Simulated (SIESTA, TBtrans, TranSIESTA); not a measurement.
# Transport through Au(111) with the stacking steps -, first of a series, part 4 of 4

How does the conductance change along a series of junctions, the first being Au(111) with the stacking steps -? The current runs along the third cell vector; the first and last atoms are layers of the leads.

SIESTA 5.4.2, TranSIESTA 5.4.2 and TBtrans 5.4.2; PBE, numerical atomic orbitals (DZP), PseudoDojo norm-conserving files converted to PSML; Green functions with half-infinite leads (the session's first sound run).

So far, transmission at the Fermi level: step 4 (T(E) at 0 V, 14 atoms, case reversed stacking steps 1) 0.764; step 8 (15 atoms, case reversed stacking steps 3) 0.795; step 10 (17 atoms, case reversed stacking steps 4) 0.774; step 12 (19 atoms, case reversed stacking steps 5) 0.772; step 14 (20 atoms, case reversed stacking steps 7) 0.780.

## 15. Self-consistent junction, 0 V, 22 atoms, case reversed stacking steps 8

This step: PBE, numerical atomic orbitals (DZP), PseudoDojo norm-conserving files converted to PSML; open system by non-equilibrium Green functions (TranSIESTA 5.4.2).

System of this step: Au(111) with the stacking steps - - - - - - - -. The cell holds 22 atoms: 22 Au. Cell: a = 2.949 Å, b = 2.949 Å, c = 52.966 Å, α = 90.0°, β = 90.0°, γ = 60.0°. Regions: left electrode layer, 3 atoms (3 Au); scattering region, 16 atoms (16 Au); right electrode layer, 3 atoms (3 Au). The structure's axis is c.

Changed here: reversed stacking steps 8.

The input, DEV.fdf:

```
SystemLabel DEV
NumberOfAtoms 22
NumberOfSpecies 1
%block ChemicalSpeciesLabel
  1 79 Au
%endblock ChemicalSpeciesLabel
LatticeConstant 1.0 Ang
%block LatticeVectors
  2.948635 0.000000 0.000000
  1.474318 2.553593 0.000000
  0.000000 0.000000 52.966114
%endblock LatticeVectors
AtomicCoordinatesFormat Ang
%block AtomicCoordinatesAndAtomicSpecies
  0.000000 0.000000 1.203775 1
  1.474318 0.851198 3.611326 1
  2.948635 1.702395 6.018877 1
  0.000000 0.000000 8.426427 1
  1.474318 0.851198 10.833978 1
  2.948635 1.702395 13.241528 1
  1.474318 0.851198 15.649079 1
  0.000000 0.000000 18.056630 1
  2.948635 1.702395 20.464180 1
  1.474318 0.851198 22.871731 1
  0.000000 0.000000 25.279282 1
  2.948635 1.702395 27.686832 1
  1.474318 0.851198 30.094383 1
  0.000000 0.000000 32.501933 1
  1.474318 0.851198 34.909484 1
  2.948635 1.702395 37.317035 1
  0.000000 0.000000 39.724585 1
  1.474318 0.851198 42.132136 1
  2.948635 1.702395 44.539687 1
  0.000000 0.000000 46.947237 1
  1.474318 0.851198 49.354788 1
  2.948635 1.702395 51.762338 1
%endblock AtomicCoordinatesAndAtomicSpecies
XC.Functional GGA
XC.Authors PBE
PAO.BasisSize DZP
PAO.EnergyShift 0.01 Ry
PAO.SplitNorm 0.15
Mesh.Cutoff 300 Ry
ElectronicTemperature 300 K
Spin non-polarized
MaxSCFIterations 200
SCF.MustConverge true
SCF.DM.Tolerance 0.002
SCF.H.Tolerance 0.03 eV
TS.SCF.DM.Tolerance 0.0001
TS.SCF.H.Tolerance 2.205e-04 Ry
SCF.Mixer.Method Pulay
SCF.Mixer.Weight 0.05
SCF.Mixer.History 10
WriteMullikenPop 1
%block kgrid.MonkhorstPack
  10 0 0 0.0
  0 10 0 0.0
  0 0 2 0.0
%endblock kgrid.MonkhorstPack
%block TS.Elecs
  Left
  Right
%endblock TS.Elecs
%block TS.Elec.Left
  HS ELEC.TSHS
  DM-init bulk
  chemical-potential Left
  semi-inf-direction -A3
  electrode-position 1
  bulk true
  Eta 0.0001 eV
  Out-of-core true
  tbt.Out-of-core false
%endblock TS.Elec.Left
%block TS.Elec.Right
  HS ELEC.TSHS
  DM-init bulk
  chemical-potential Right
  semi-inf-direction +A3
  electrode-position end -1
  bulk true
  Eta 0.0001 eV
  Out-of-core true
  tbt.Out-of-core false
%endblock TS.Elec.Right
%block TS.ChemPots
  Left
  Right
%endblock TS.ChemPots
%block TS.ChemPot.Left
  mu V/2
  contour.eq
    begin
      C-Left
      T-Left
    end
%endblock TS.ChemPot.Left
%block TS.Contour.C-Left
  part circle
  from -130.0 eV + V/2 to -10 kT + V/2
  points 40
  method g-legendre
%endblock TS.Contour.C-Left
%block TS.Contour.T-Left
  part tail
  from prev to inf
  points 10
  method g-fermi
%endblock TS.Contour.T-Left
%block TS.ChemPot.Right
  mu -V/2
  contour.eq
    begin
      C-Right
      T-Right
    end
%endblock TS.ChemPot.Right
%block TS.Contour.C-Right
  part circle
  from -130.0 eV - V/2 to -10 kT - V/2
  points 40
  method g-legendre
%endblock TS.Contour.C-Right
%block TS.Contour.T-Right
  part tail
  from prev to inf
  points 10
  method g-fermi
%endblock TS.Contour.T-Right
TS.Elecs.Neglect.Principal true
TS.Contours.Eq.Pole 2.5 eV
%block TS.Contours.nEq
  neq
%endblock TS.Contours.nEq
%block TS.Contour.nEq.neq
  part line
  from -|V|/2 - 5 kT to |V|/2 + 5 kT
  delta 0.02 eV
  method mid-rule
%endblock TS.Contour.nEq.neq
Diag.ParallelOverK true
SaveElectrostaticPotential true
DM.UseSaveDM true
SolutionMethod transiesta
TS.Voltage 0 eV
TS.SCF.dQ.Converge false
TS.Contours.nEq.Eta 0.005 eV
```

Launch:

```sh
OMP_NUM_THREADS=1 mpirun -n 4 siesta DEV.fdf > s6.scf0.out
```

The program printed:

```text
[...]
initatomlists: Number of atoms, orbitals, and projectors:     22   418   550
siesta: k-grid: Number of k-points = 116
ts: Voltage                                         =    0.0000 Volts
Attempting to read DM, EDM from TSDE file... Failed...
Attempting to read DM from file... Failed...
InitMesh: MESH = 30 x 30 x 576 = 518400
[...]
iscf     Eharris(eV)        E_KS(eV)     FreeEng(eV)     dDmax    Ef(eV) dHmax(eV)
[...]
ts-scf:   13   -96022.102387   -96022.102161   -96022.102161  0.000073 -2.856275  0.003125
[...]
ts-scf:   15   -96022.102221   -96022.102389   -96022.102389  0.000029 -2.856275  0.005582
ts-q:   303.578    56.579     0.423    56.579     0.423  0.241E-02
ts-scf:   16   -96022.103346   -96022.102834   -96022.102834  0.000027 -2.856275  0.001282
[...]
SCF Convergence by DM+H criterion
max |DM_out - DM_in|         :     0.0000268564
max |H_out - H_in|      (eV) :     0.0012818787
     Q(TS) - Q(dev)          :     0.0024146111
SCF cycle converged after 16 iterations
Total charge                  [Q]  :    418.00241
Excess charge                [dQ]  :  2.41461E-03
siesta:         Total =  -88692.474067
siesta:         Fermi =      -2.856275
Job completed
```

The job ended after 3.6 min (4 MPI ranks of Arm Neoverse V2, shared host; peak memory 0.96 GiB).

The open region is not held to a fixed charge; it ends 0.0024 electron over neutrality, which is small.

## 16. Transmission at zero bias, 22 atoms, case reversed stacking steps 8

This step: PBE, numerical atomic orbitals (DZP), PseudoDojo norm-conserving files converted to PSML; open system by non-equilibrium Green functions (TBtrans 5.4.2).

The input, TBT.fdf:

```
TS.Voltage 0 eV
%block TBT.k
  18 0 0 0.0
  0 18 0 0.0
  0 0 1 0.0
%endblock TBT.k
%block TBT.Contour.line
  from -1.02 eV to 1.02 eV
  delta 0.04 eV
  method mid-rule
%endblock TBT.Contour.line
TBT.T.Bulk true
TBT.DOS.Gf true
TBT.T.Eig 0
TBT.Elecs.Eta 0.0001 eV
%include DEV.fdf
```

Launch:

```sh
OMP_NUM_THREADS=1 mpirun -n 4 tbtrans TBT.fdf > s6.tbt0.out
```

The program printed:

```text
[set-up: chosen lines alone; mixer, timer, moment and ruler lines and repeats of a warning are left out throughout]
                           *  WELCOME TO TBtrans  *
reinit: Reading from file TBT.fdf
reinit: System Label: DEV
tbt: Number of transport k-points = 164
tbt: Electronic temperature (reference)             =  300.0000 K
tbt: No applied bias
tbt:           >> Electrodes <<
tbt: >> Left
tbt:   Chemical shift                               =    0.000000 eV
tbt:   Electronic temperature                       =  300.000000 K
[...]
tbt:   Electronic temperature                       =  300.000000 K
tbt:   Electrode self-energy imaginary Eta          =  0.1000E-03 eV
ts:              >> TBtrans contour <<
 Left principal cell is perfect!
 Right principal cell is perfect!
Region (16): [A]-device
  [ 4 -- 19 ]
  [ 1 -- 3 ]
  [ 4 -- 5 ]
  [ 20 -- 22 ]
  [ 18 -- 19 ]
Region (9): [TRI] device region
tbt: [memory] sum of electrode and sparse: 5.131 MB
tbt: Estimated file size of DEV.TBT.nc: 13.442 MB
[...]
Currents (ensure entire Fermi function window):
Left -> Right, V [V] / I [A]:  0.00000     V /  0.00000     A
Left -> Right, V [V] / P [W]:  0.00000     V /  0.00000     W
```

It took 45 s on 4 MPI ranks; peak memory 0.22 GiB.

One spin. Table of transmission by energy, zero at the Fermi level:

```
energy (eV)  transmission
     -1.000         0.625
     -0.800         0.647
     -0.600         0.653
     -0.400         0.691
     -0.200         0.774
      0.000         0.793
      0.200         0.777
      0.320         0.797
      0.400         0.784
      0.600         0.844
      0.800         0.868
      1.000         0.871
```

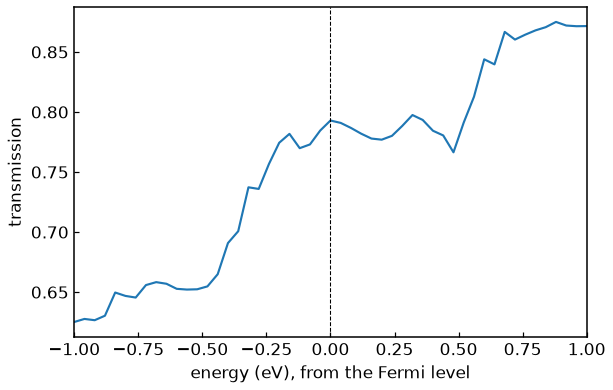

Transmission against energy.

The conductance is 0.788 G0, 3.1 % over that of the case reversed stacking steps 1. Per area that is a resistance of 0.00123 Ω µm².

## 17. Side by side

Results by setting:

```
                     case  conductance (G₀)
reversed stacking steps 1            0.7639
reversed stacking steps 2            0.7950
reversed stacking steps 3            0.7939
reversed stacking steps 4            0.7754
reversed stacking steps 5            0.7718
reversed stacking steps 7            0.7812
reversed stacking steps 8            0.7878
```

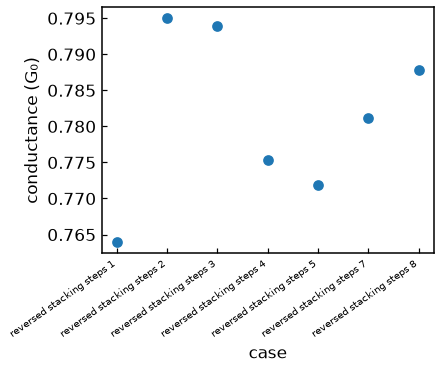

The series as plots.

The runs together. Table of transmission by energy, zero at the Fermi level:

```
energy (eV)  reversed stacking steps 1  reversed stacking steps 2  reversed stacking steps 3  reversed stacking steps 5  reversed stacking steps 7  reversed stacking steps 8
     -1.000                      0.628                      0.656                      0.629                      0.637                      0.643                      0.625
     -0.800                      0.653                      0.653                      0.645                      0.641                      0.643                      0.647
     -0.600                      0.655                      0.663                      0.649                      0.650                      0.657                      0.653
     -0.400                      0.667                      0.671                      0.652                      0.664                      0.667                      0.691
     -0.200                      0.760                      0.780                      0.794                      0.791                      0.762                      0.774
      0.000                      0.764                      0.795                      0.795                      0.772                      0.780                      0.793
      0.200                      0.781                      0.801                      0.779                      0.787                      0.785                      0.777
      0.400                      0.797                      0.789                      0.779                      0.787                      0.796                      0.784
      0.600                      0.838                      0.828                      0.837                      0.848                      0.836                      0.844
      0.800                      0.870                      0.867                      0.874                      0.865                      0.870                      0.868
      1.000                      0.879                      0.871                      0.872                      0.876                      0.876                      0.871
```

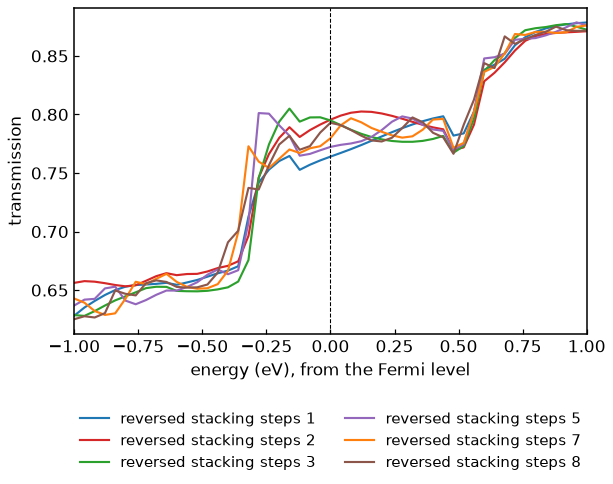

Transmission against energy.

## 18. The series

This step: conductance over a series of junctions (SIESTA post-processed).

The members are gathered to read the trend.

Conductance against reversed stacking steps:

```
reversed stacking steps  conductance (G0 = 2e²/h, a cell)
                   1.00                             0.764
                   2.00                             0.795
                   3.00                             0.794
                   4.00                             0.775
                   5.00                             0.772
                   7.00                             0.781
                   8.00                             0.788
```

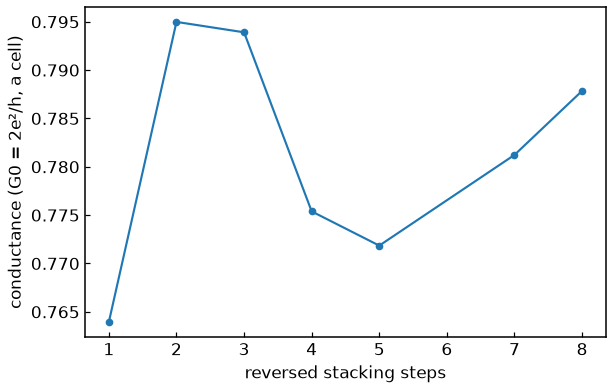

Conductance against reversed stacking steps.

## 19. Results

| Quantity | Value |
| --- | --- |
| conductance, reversed stacking steps 1 | 0.764 G₀ |
| conductance, reversed stacking steps 8 | 0.788 G₀ |

The conductance goes from 0.764 to 0.788 G0 as the reversed stacking steps goes from 1 to 8, not monotonically: its largest value, 0.795 G0, lies at 2 and its least, 0.764 G0, at 1. In the case reversed stacking steps 1 the junction passes 95 % of what the lead's channels allow, close to ballistic. The geometry stands as built, unrelaxed. The transverse mesh and the energy step were not refined, so the conductance is not shown to be converged. TranSIESTA warns that the electrodes have fewer than the 20 k-points along the current that it recommends. Spin-orbit coupling is left out. Of the session's 25 records, 9 are not shown: repeated electrode runs and relaxations, cycles of the same form as earlier ones, some side tests of settings, or summaries that rest on unsound runs.

[Logs are printed without paths, hosts, clocks, repeated set-up lines and the standing remarks that a program may print on its own settings, such as how far it seeks lower states.]

[Hosts, paths, dates, database ids (printed as entryN), source tags and the programs' standing remarks are cut or masked in the printed files.]

[The hand estimate by Mott's formula is printed only where it lies within 25 % of the full integral.]
